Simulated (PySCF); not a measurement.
## C₂H₄Cl₂: NMR shielding calculation

System: C₂H₄Cl₂ (Ethane, 1,1-dichloro-), SMILES CC(Cl)Cl.
Method: GIAO BP86/pcSseg-1 NMR shielding, non-relativistic, gas phase (PySCF 2.14.0).

The geometry comes from this level: GFN2-xTB, MD frame at 3775.5 fs, 350 K. Figures and captions count atoms from 1; the log counts them from 0 in places.

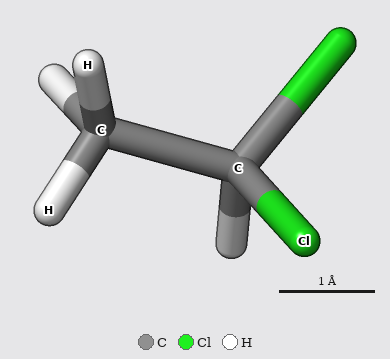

The structure (stick view, seen at a tilt).

**Input**
```
{"job": {"kind": "nmr", "xc": "BP86", "basis": "pcSseg-1", "pop": false}, "charge": 0, "multiplicity": 1}
C     -1.363975    -3.896783    -3.025595
C     -2.685600    -4.652531    -3.100450
Cl    -3.851760    -4.339026    -1.738166
Cl    -3.433839    -4.419351    -4.657587
H     -1.447765    -2.786718    -3.222098
H     -0.755610    -4.143017    -3.877149
H     -0.855422    -3.940843    -2.072149
H     -2.391430    -5.740073    -3.029464
```

The first line tells a small driver script what to run in PySCF; the rest is the geometry in Å.

Launch command:
```bash
OMP_NUM_THREADS=1 python <driver script> task.json out
```

**Log**
```
coarse grid: 7904 points
cycle   1  E = -998.9921358059  dE =  2.037e-01  |g| = 3.943e-01  |ddm| = 2.468e+00
cycle   2  E = -998.9391797883  dE =  5.296e-02  |g| = 6.237e-01  |ddm| = 8.518e-01
cycle   3  E = -999.0291037308  dE = -8.992e-02  |g| = 1.036e-01  |ddm| = 5.271e-01
cycle   4  E = -999.0315414921  dE = -2.438e-03  |g| = 3.640e-02  |ddm| = 1.124e-01
cycle   5  E = -999.0318592015  dE = -3.177e-04  |g| = 9.773e-03  |ddm| = 4.064e-02
cycle   6  E = -999.0318807799  dE = -2.158e-05  |g| = 1.036e-03  |ddm| = 1.187e-02
cycle   7  E = -999.0318809947  dE = -2.148e-07  |g| = 3.066e-04  |ddm| = 1.361e-03
final grid: 67400 points
cycle   8  E = -999.0567704174  dE = -2.433e-05  |g| = 5.933e-03  |ddm| = 1.525e-02
cycle   9  E = -999.0567691859  dE =  1.231e-06  |g| = 5.058e-03  |ddm| = 8.208e-03
cycle  10  E = -999.0567739000  dE = -4.714e-06  |g| = 1.172e-03  |ddm| = 5.011e-03
cycle  11  E = -999.0567742118  dE = -3.118e-07  |g| = 2.597e-04  |ddm| = 9.751e-04
cycle  12  E = -999.0567742387  dE = -2.683e-08  |g| = 4.223e-05  |ddm| = 3.247e-04
cycle  13  E = -999.0567742390  dE = -3.783e-10  |g| = 1.630e-05  |ddm| = 4.358e-05
```

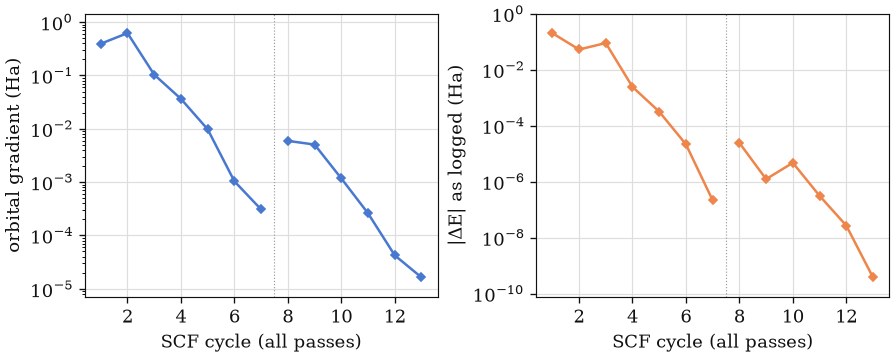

Convergence of the self-consistent field: orbital gradient and size of the energy change against the SCF cycle. The dotted line marks the change from a coarse to the final integration grid. The first 7 cycles use a coarse grid, the final grid takes over at cycle 8, and the field converges after 13 cycles in all.

```
converged SCF energy = -999.0567742390

GIAO shielding tensors (ppm)
atom      isotropic    diamagn.    paramagn.     s11        s22        s33       span
  0 C      147.278     255.441    -108.163    117.924    136.997    186.913     68.989
  1 C       90.337     238.110    -147.774     45.638    100.822    124.550     78.912
  2 Cl     607.016    1146.090    -539.074    289.877    510.109   1021.061    731.183
  3 Cl     645.096    1140.422    -495.326    374.709    585.918    974.662    599.953
  4 H       28.781      32.155      -3.374     26.438     26.976     32.930      6.492
  5 H       30.056      29.855       0.200     26.126     27.837     36.204     10.078
  6 H       29.888      33.616      -3.728     25.665     27.263     36.736     11.071
  7 H       24.677      21.855       2.822     21.273     23.986     28.773      7.500
```

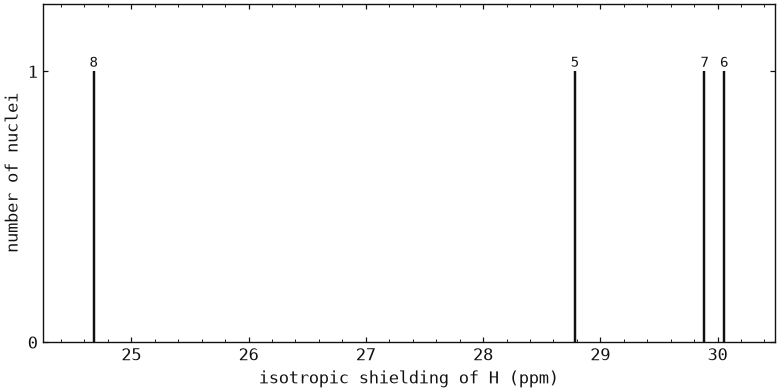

Isotropic shieldings of the hydrogen nuclei in this fixed geometry, labelled by atom number; shielding grows to the right, so chemical shift grows to the left. The least shielded is H8 (24.7 ppm), the most shielded H6 (30.1 ppm).

**Summary**

```tsv
quantity	value
outcome	converged
total energy	−999.056774 hartree
HOMO	−7.33 eV
LUMO	−1.31 eV
dipole moment	2.11 D
isotropic shielding, C	90.3 to 147.3 ppm
isotropic shielding, Cl	607.0 to 645.1 ppm
isotropic shielding, H	24.7 to 30.1 ppm
hardware	1 CPU thread, shared host
wall time	5.7 s
peak memory	0.48 GiB
```

Hardware used: one thread of Intel Xeon Platinum 8581C. The machine was shared with other jobs.
